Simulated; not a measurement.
# Calculations on C$_{2}$H$_{7}$OPS

### Relaxation

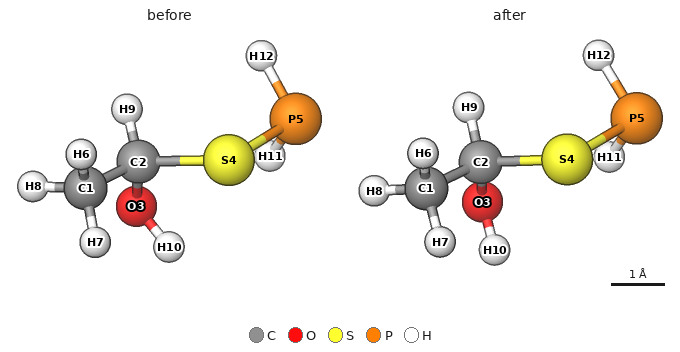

The structure of C₂H₇OPS before (left) and after (right) a relaxation, at one scale.

A ball-and-stick model, seen from a free direction.

The run was meant to prepare an end point of a later path (torsion) calculation, from a guessed geometry; whether the relaxed structure still is that end point isn't judged here.

Level of theory: RKS PBE0/def2-SVP.

Input file:
```yaml
crystal:
  periodic: [false, false, false]
  atoms:
    - { symbol: C, position_ang: [-1.6745, 0.447, -0.2437] }
    - { symbol: C, position_ang: [-0.303, -0.0432, -0.2741] }
    - { symbol: O, position_ang: [-0.3319, -1.3661, 0.2162] }
    - { symbol: S, position_ang: [0.8454, 1.0181, 0.7472] }
    - { symbol: P, position_ang: [2.7287, 0.2251, 0.548] }
    - { symbol: H, position_ang: [-1.7832, 1.5266, -0.6531] }
    - { symbol: H, position_ang: [-2.1206, 0.4779, 0.7591] }
    - { symbol: H, position_ang: [-2.3303, -0.1315, -0.8737] }
    - { symbol: H, position_ang: [0.0807, -0.0438, -1.2586] }
    - { symbol: H, position_ang: [-0.2688, -1.264, 1.2208] }
    - { symbol: H, position_ang: [2.3971, -1.1444, 0.676] }
    - { symbol: H, position_ang: [2.8375, 0.2432, -0.83] }
basis:
  gaussian: { orbitals: def2-SVP }
hamiltonian:
  xc: pbe0
relax:
  f_tol: 0.015
  max_steps: 40
```

Command:
```bash
dft run input.yaml --threads 2 --pin off --max-ram 3072MiB --backend cpu --events-out ev --progress --plain --runs-dir out
```

Question: Describe what moved and what it gained.

Answer: The largest move after the best rigid fit is that of H10, 0.28 Å. By element the largest moves are H 0.28 Å, O 0.15 Å, S 0.10 Å, P 0.05 Å, C 0.05 Å. Near-neighbour distances that change, for instance: S4–P5 2.053 → 2.120 Å, C1–H6 1.160 → 1.099 Å, C1–C2 1.457 → 1.517 Å, P5–H12 1.382 → 1.433 Å. Among the angles between lasting bonds that change: C1–C2–O3 106.8° → 113.1°, H6–C1–H8 103.7° → 108.9°, C1–C2–S4 112.1° → 107.2°. Among other motions, groups turn about C2–O3 by about 25°. After 9 accepted moves (10 points after the start) the energy has fallen by 40.0 kJ/mol. The largest force component goes from 3.7 to 0.012 eV/Å. The line search rejected the trial step at point 3 of the run, counted from 0. The forces were under the threshold at step 7 (counted from 0), but the run went on from there.

### Relaxation

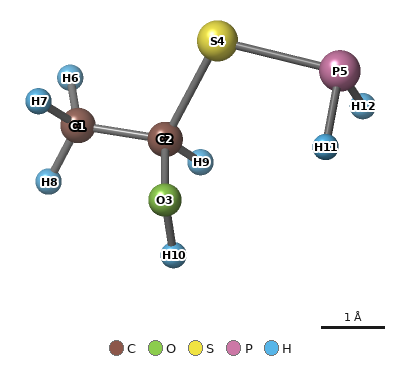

Starting structure of C$_{2}$H$_{7}$OPS. The picture is a ball-and-stick view, seen from a free direction.

The run was meant to prepare an end point of a later path (torsion) calculation, from a guessed geometry; whether the relaxed structure still is that end point isn't judged here.

Theory: RKS PBE0/def2-SVP.

The input:
```yaml
crystal:
  periodic: [false, false, false]
  atoms:
    - { symbol: C, position_ang: [-1.6745, 0.447, -0.2437] }
    - { symbol: C, position_ang: [-0.303, -0.0432, -0.2741] }
    - { symbol: O, position_ang: [-0.3319, -1.3661, 0.2162] }
    - { symbol: S, position_ang: [0.8454, 1.0181, 0.7472] }
    - { symbol: P, position_ang: [2.7287, 0.2251, 0.548] }
    - { symbol: H, position_ang: [-1.7832, 1.5266, -0.6531] }
    - { symbol: H, position_ang: [-2.1206, 0.4779, 0.7591] }
    - { symbol: H, position_ang: [-2.3303, -0.1315, -0.8737] }
    - { symbol: H, position_ang: [0.0807, -0.0438, -1.2586] }
    - { symbol: H, position_ang: [-0.40532, -1.94076, -0.61326] }
    - { symbol: H, position_ang: [2.3971, -1.1444, 0.676] }
    - { symbol: H, position_ang: [2.8375, 0.2432, -0.83] }
basis:
  gaussian: { orbitals: def2-SVP }
hamiltonian:
  xc: pbe0
relax:
  f_tol: 0.015
  max_steps: 40
output:
  orbitals: {}
```

Command:
```bash
dft run input.yaml --threads 2 --pin off --max-ram 3072MiB --backend cpu --events-out ev --progress --plain --runs-dir out
```

**Predict the outcome.**

H10 moves most after the best rigid fit: 0.99 Å. Largest moves by element: H 0.99 Å, O 0.24 Å, P 0.14 Å, S 0.13 Å, C 0.12 Å. Near-neighbour distances that change, for instance: C1–H6 1.160 → 1.099 Å, S4–P5 2.053 → 2.109 Å, C1–C2 1.457 → 1.511 Å, P5–H12 1.382 → 1.434 Å. Bond angles that change, for instance: H6–C1–H8 103.7° → 109.1°, C1–C2–S4 112.1° → 107.2°, C2–O3–H10 104.4° → 108.8°. Among other motions, groups turn about C2–O3 by about 80°. The energy falls by 46.2 kJ/mol in 21 accepted moves (23 points after the start). Largest force component: 3.7 eV/Å at the start, 0.004 eV/Å at the end. The line search rejected the trial steps at points 11, 15 of the run, counted from 0.

Final geometry:

```xyz
12

C    -1.7619    0.5295   -0.2607
C    -0.3678   -0.0459   -0.3513
O    -0.4199   -1.3829   -0.0054
S     0.7235    0.9741    0.7667
P     2.6375    0.1290    0.5018
H    -1.7707    1.5932   -0.5354
H    -2.1480    0.4171    0.7629
H    -2.4248   -0.0233   -0.9425
H     0.0506    0.1005   -1.3663
H     0.4497   -1.7749   -0.1478
H     2.3250   -1.2568    0.7052
H     2.6475    0.0085   -0.9272
```

The end point in the same view:

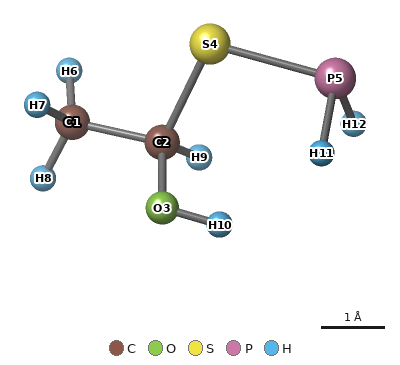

### Path

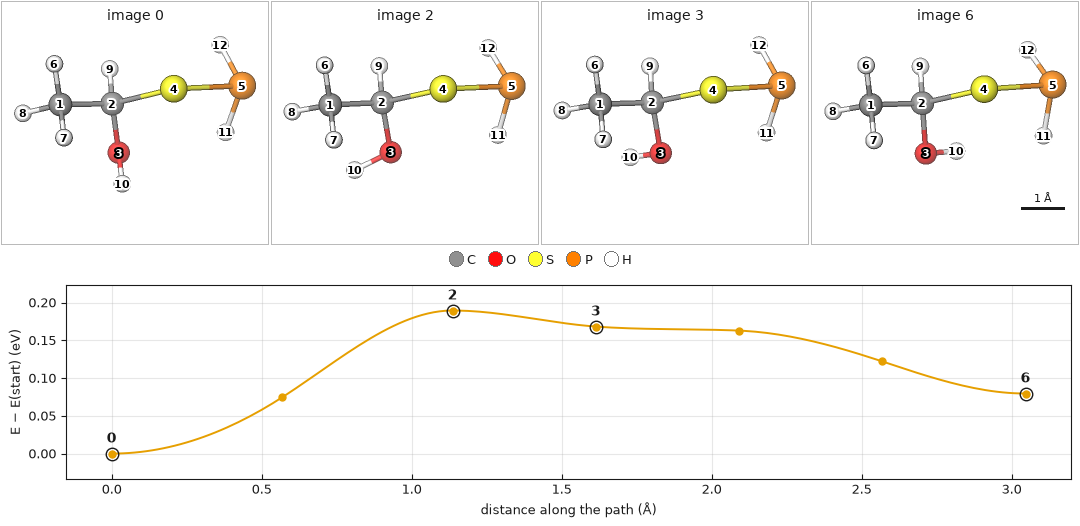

NEB run on C$_{2}$H$_{7}$OPS. Images are numbered from 0 (start) to 6 (end). Style: ball-and-stick. Shown from a free direction.

Level of theory: RKS PBE0/def2-SVP. Set-up: 5 movable images; climbing image; force threshold 0.05 eV/Å; iteration limit 60; starting path through a guess of the saddle point.

**Read off the barrier and say what moves.**

The highest point, image 2, lies 0.189 eV above the start and 0.110 eV above the end; the end is at +0.080 eV relative to the start. The motion is a rotation about the C2–O3 bond by about 235°. No bond forms or breaks between the ends. Among the angles between lasting bonds that change up to the highest image: O3–C2–H9 106.1° → 110.4°, O3–C2–S4 112.7° → 109.7°. The band converged in 16 iterations, with a climbing image at the top. At the top, the vibrational analysis gives one imaginary mode (292i cm⁻¹), as a transition state must have.

The run took 4.4 min on 2 threads of Arm Neoverse V1, on a shared host, peak memory 0.27 GiB.
